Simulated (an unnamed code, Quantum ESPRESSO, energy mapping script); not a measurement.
# CrTe in the rock-salt structure: magnetic energies in two programs

The same magnetic orders of CrTe in the rock-salt structure were run in two programs at one level. How far do energies, moments and couplings agree?

Calculated with Quantum ESPRESSO 7.5; PBE with U = 3.15 eV on Cr d, ortho-atomic projectors; plane waves, U on orthogonalised atomic orbitals unless named otherwise, collinear spin, no spin–orbit coupling.

**1. The structure**

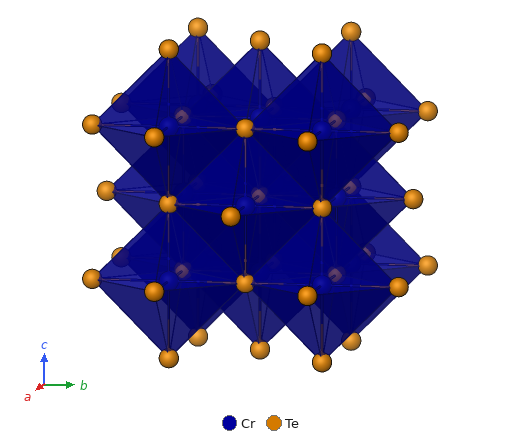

Start, viewed slightly off an axis; chromium blue, tellurium orange. This picture shows the conventional cell, with its axes. Some periodic images of atoms are drawn too.

This cell was built for the study (rocksalt prototype, lattice guessed from radii), not taken from an experiment; the compound need not form in this structure.

The cell was relaxed beforehand in the unnamed code under PBEsol with U = 3.68 eV on Cr d, ortho-atomic projectors, from parallel moments.

**2. The lowest order in Quantum ESPRESSO**

The potential files are GBRV's for PBE; pw.x takes the functional from them.

pw.in reads:

```
&control
  calculation = 'scf'
  prefix = 'pw'
  outdir = './tmp/'
  pseudo_dir = './pseudo/'
  verbosity = 'low'
/
&system
  ibrav = 0
  nat = 4
  ntyp = 2
  ecutwfc = 45
  ecutrho = 360
  nbnd = 35
  occupations = 'smearing'
  smearing = 'fd'
  degauss = 0.00367493
  nspin = 2
  starting_magnetization(1) = 0.2143
/
&electrons
  conv_thr = 1.0e-08
  electron_maxstep = 120
  mixing_beta = 0.3
  mixing_mode = 'plain'
/
ATOMIC_SPECIES
  Cr 51.9961 Cr.upf
  Te 127.6000 Te.upf
CELL_PARAMETERS angstrom
  0.00000000 -2.87601609 -2.87601609
  -2.87601609 0.00000000 -2.87601609
  2.87601609 2.87601609 -5.75203218
ATOMIC_POSITIONS crystal
  Cr 0.50000000 0.50000000 0.50000000
  Cr 0.00000000 0.00000000 0.00000000
  Te 0.75000000 0.75000000 0.75000000
  Te 0.25000000 0.25000000 0.25000000
K_POINTS automatic
  10 10 10 0 0 0
HUBBARD {ortho-atomic}
U Cr-3d 3.15
```

The run is started by

```console
$ OMP_NUM_THREADS=1 mpirun -n 8 pw.x -nk 8 -in pw.in > pw.out
```

Numbers of over 12 decimals in the logs are rounded to 6 here.

Log:

```text
Program PWSCF v.7.5 starts
[...]
unit-cell volume          =     642.1412 (a.u.)^3
     number of atoms/cell      =            4
[...]
number of electrons       =        40.00
     number of Kohn-Sham states=           35
     kinetic-energy cutoff     =      45.0000  Ry
     charge density cutoff     =     360.0000  Ry
     scf convergence threshold =      1.0E-08
[...]
xc contribution           =     -74.44587970 Ry
     ewald contribution        =    -229.40018865 Ry
     Hubbard energy            =       0.14674132 Ry
     total magnetization       =     8.00 Bohr mag/cell
     absolute magnetization    =     9.23 Bohr mag/cell
     convergence has been achieved in  12 iterations
=------------------------------------------------------------------------------=
   JOB DONE.
=------------------------------------------------------------------------------=
[key lines of the parts left out:]
!    total energy              =    -403.81897573 Ry
the Fermi energy is     9.0238 ev
```

**3. The same order in the unnamed code**

The unnamed code runs on its own PAW potentials, with the same kind of projectors and the same U. Its orders start from carried occupation matrices.

input.yaml reads:

```yaml
crystal:
  lattice:
    - [0.0, -2.876016089, -2.876016089]
    - [-2.876016089, 0.0, -2.876016089]
    - [2.876016089, 2.876016089, -5.752032178]
  atoms:
    - { symbol: Cr, position: [0.5, 0.5, 0.5], spin: 3.0 }
    - { symbol: Cr, position: [0.0, 0.0, 0.0], spin: 3.0 }
    - { symbol: Te, position: [0.75, 0.75, 0.75] }
    - { symbol: Te, position: [0.25, 0.25, 0.25] }
magnetization:
  spin_polarized: true
kpoints:
  mp_grid: { grid: [10, 10, 10] }
hamiltonian:
  xc: pbe
  hubbard:
    sites:
      - { species: Cr, l: d, u_eff: 3.15 }
      - { site: 0, l: d, u_eff: 3.15, starting_ns: [{ spin: up, occupation_matrix: cr1_major }, { spin: down, occupation_matrix: cr1_minor }] }
      - { site: 1, l: d, u_eff: 3.15, starting_ns: [{ spin: up, occupation_matrix: cr1_major }, { spin: down, occupation_matrix: cr1_minor }] }
    projectors: ortho-atomic
    occupation_matrices:
      cr1_major:
        matrix:
          - [0.818, 0.0, 0.0, 0.0, 0.0]
          - [0.0, 0.988, 0.0, 0.0, 0.0]
          - [0.0, 0.0, 0.988, 0.0, 0.0]
          - [0.0, 0.0, 0.0, 0.818, 0.0]
          - [0.0, 0.0, 0.0, 0.0, 0.988]
      cr1_minor:
        matrix:
          - [0.109, 0.0, 0.0, 0.0, 0.0]
          - [0.0, 0.028, 0.0, 0.0, 0.0]
          - [0.0, 0.0, 0.028, 0.0, 0.0]
          - [0.0, 0.0, 0.0, 0.109, 0.0]
          - [0.0, 0.0, 0.0, 0.0, 0.028]
scf:
  occupations: { method: fermi_dirac, width: 0.05 }
output:
  eigenvalues: true
```

The run is started by

```console
$ dft run input.yaml --threads 8 --pin off --max-ram 14336MiB --backend cpu --events-out ev --progress --plain --runs-dir out
```

Log:

```text
Engine: dft, aarch64-unknown-linux-gnu
Pseudopotentials: kind: paw
Pseudopotential: Cr, paw, valence charge 14, recommended cutoff 420 eV (normal), Cr.paw
Pseudopotential: Te, paw, valence charge 16, recommended cutoff 420 eV (normal), Te.paw
Functional definition: PBE
  parameter kappa = 0.804
  parameter beta = 0.066725
  exchange = pbe_x(kappa = kappa, mu = beta*pi^2/3)
[...]
k-point 1 ↑: bands = [... 26 lower, 8.7310, 8.7310, 8.8305, 8.8305, 9.1150, 10.5854, 10.8686, 10.8686, ... 6 higher]
  k-point 2 ↑: bands = [... 26 lower, 8.6968, 8.6968, 8.6998, 8.6998, 9.1043, 10.1306, 11.0730, 11.0730, ... 6 higher]
  k-point 115 ↓: bands = [... 26 lower, 13.8161, 13.8161, 14.7589, 14.7589, 15.1516, 15.1516, 15.3902, 15.3902, ... 6 higher]
Occupation matrices written to <dir>
[key lines of the parts left out:]
SCF converged after 16 iterations
Magnetization: 8.0000 μB (34.0000 up, 26.0000 down)
Free energy (F): -20713.068271 eV
Fermi energy:    10.908550 eV
```

Run time: 8.8 s. Hardware: 8 threads; peak memory 1 GiB; 65 s of CPU time.

**4. Side by side**

Energies from the parallel order of the same cell, in meV a magnetic atom:

| order | QE | unnamed code | difference | largest moment, QE (μB) | largest moment, the unnamed code (μB) |
| --- | --- | --- | --- | --- | --- |
| compensated +− in cell A | 355.46 | 356.38 | 0.92 | 3.96 | 3.98 |
| compensated +− in cell B | 51.13 | 57.97 | 6.84 | 3.95 | 3.95 |
| uncompensated ++− in cell C | 210.44 | 211.38 | 0.94 | 4.02 | 4.02 |
| uncompensated ++− in cell D | 165.49 | 170.57 | 5.09 | 4.00 | 4.00 |

Couplings fitted to these energies (E = −Σ J e·e over ordered pairs):

| pair | distance (Å) | J, QE (meV) | J, the unnamed code (meV) |
| --- | --- | --- | --- |
| Cr–Cr | 4.07 | 3.30 | 3.86 |
| Cr–Cr | 5.75 | 25.5 | 25.2 |
| Cr–Cr | 7.04 | -0.228 | -0.285 |

Adding the shell at 8.13 Å gives 5.4, 26, -1.1 and -2.2 meV and a mean-field temperature of 1317 K, an exact solve that tests nothing.

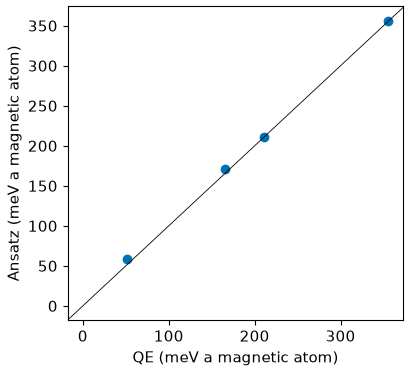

Energies of the orders in the two programs; the line marks agreement.

**5. Summary of results**

- largest difference in energy: 6.84 meV
- scale of the energies: 355 meV
- CPU time of the finished orders, the unnamed code: 10 min

The programs differ by 6.84 meV at most, 1.9 % of the largest energy, and rank the opposed orders alike. The lowest order is parallel in both. Program and potentials change together here, so the difference cannot be laid on either alone. Moments are counted in each program's own spheres or projectors. The fits miss the energies by up to 15 and 14 meV, so couplings that add less than that to an energy are not resolved. The cell was built from a prototype and relaxed; a distortion that needs a larger cell, or another structure that the compound may prefer, is not captured.

[Logs and program files are shortened in this print: banners, set-up blocks, solver, clock and traceback lines can be left out without a mark of their own.]

[Logs are printed without paths, hosts, clocks, repeated set-up lines and the standing remarks that a program may print on its own settings, such as how far it seeks lower states.]

[Hosts, paths, dates, database ids (printed as entryN), source tags and the programs' standing remarks are cut or masked in the printed files.]

[Where a cell is said to come from a database of computed structures, the database is the Materials Project.]
